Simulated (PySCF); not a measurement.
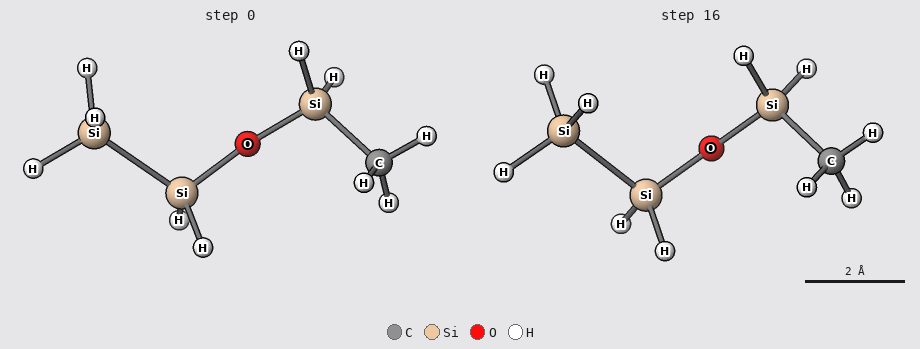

The structure of CH10OSi3 before (left) and after (right) a relaxation, at one scale.

Style: ball-and-stick. Shown face on.

The start comes from GFN2-xTB. Its atoms were then displaced at random by about 0.01 Å.

Computed with PBE0-D3(BJ)/def2-SVP geometry optimisation, gas phase in PySCF. 

Summarise the run.

The largest move after the best rigid fit is that of an H atom, 0.73 Å. By element the largest moves are H 0.73 Å, O 0.52 Å, Si 0.24 Å, C 0.21 Å. Near-neighbour distances that change, for instance: Si–Si 2.267 → 2.348 Å, O–Si 1.608 → 1.665 Å, H–Si 1.448 → 1.497 Å, C–H 1.057 → 1.101 Å. Among the angles between lasting bonds that change: Si–O–Si 167.2° → 143.6°, Si–Si–H 117.7° → 110.4°, O–Si–H 103.7° → 110.4°. After 16 geometry steps the energy has fallen by 8.58 kcal/mol.

The PBE0-D3(BJ)/def2-SVP geometry optimisation behind this (15 atoms in its input) took 2.9 min on one thread of Arm Neoverse N1, with a peak memory of 0.56 GiB. The host was shared with other jobs.
